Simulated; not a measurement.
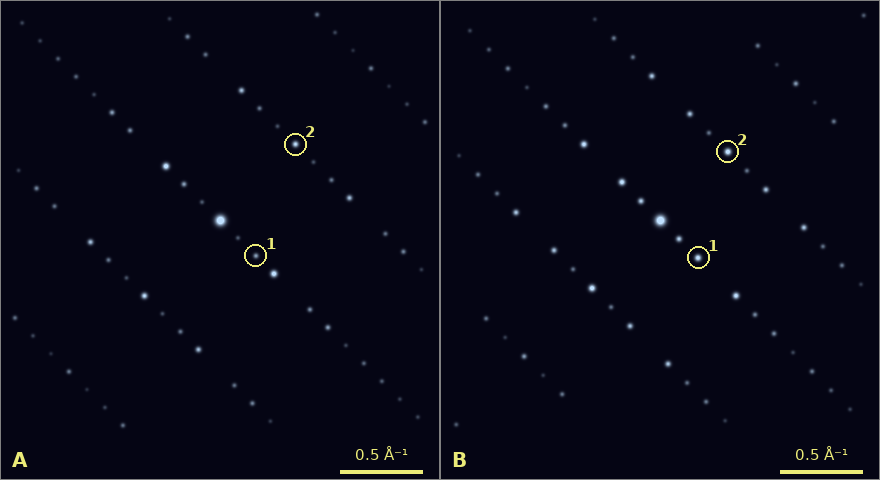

Kinematic electron diffraction patterns (200 kV, B = 0.5 Å², same scale) along [110] of the run's own cell, for the start and the end of one relaxation of Ag2P with DFT, PAW plane waves, pbe. k mesh 6×6×6. The start is a generated model structure, and the relaxation ends in the nearest stationary point of its symmetry, not necessarily the ground state. Spot 1 is 0 0 -4 and spot 2 is -1 1 0 in both.

Start structure:

```yaml
crystal:
  lattice:
    - [1.69330, 2.93289, 0.00000]
    - [-1.69330, 2.93289, 0.00000]
    - [0.00000, -1.95526, 12.14916]
  atoms:
    - { symbol: Ag, position: [0.29000, 0.29000, 0.87000] }
    - { symbol: Ag, position: [0.71000, 0.71000, 0.13000] }
    - { symbol: Ag, position: [0.12300, 0.12300, 0.36900] }
    - { symbol: Ag, position: [0.87700, 0.87700, 0.63100] }
    - { symbol: P, position: [0.41700, 0.41700, 0.25100] }
    - { symbol: P, position: [0.58300, 0.58300, 0.74900] }
```

Which pattern belongs to the start structure, and which to the relaxed one?

Answer. B is the start: its cell gives d(1) = 3.037 Å, d(2) = 1.693 Å and an angle of 90.0°. A is the relaxed structure, with d(1) = 3.209 Å (+5.7 %), d(2) = 1.523 Å (-10.1 %) and 90.0°.

Name reflections whose intensity changes strongly on relaxation.

Answer. 0 0 8, 1 -1 -8 fade out of sight; 0 0 6, 1 -1 -6 come into sight; 0 0 2 goes from 40 to 2.1 % of the strongest spot; 0 0 4 goes from 81 to 16 % of the strongest spot; 1 -1 -4 goes from 31 to 5.9 % of the strongest spot.

What did the relaxation do to the structure and the energy?

Answer. The volume changed by -14.5 % to 17.19 Å³ an atom; with the mean shift removed, the atoms moved by up to 0.51 Å relative to the cell; the space group stayed R-3m (No. 166); the free energy fell by 320 meV an atom. Relaxed cell: a = 3.046 Å, b = 3.046 Å, c = 12.958 Å, α = 96.75°, β = 96.75°, γ = 60.00°.

Cost: the run behind this (6 atoms in its input) needed 65 s of wall time on 2 threads of Arm Neoverse V2. Launch command: `dft run input.yaml --threads 2 --pin off --max-ram 3584MiB --backend cpu --events-out ev --progress --plain --runs-dir out`. The host was shared, and the program was a development build.
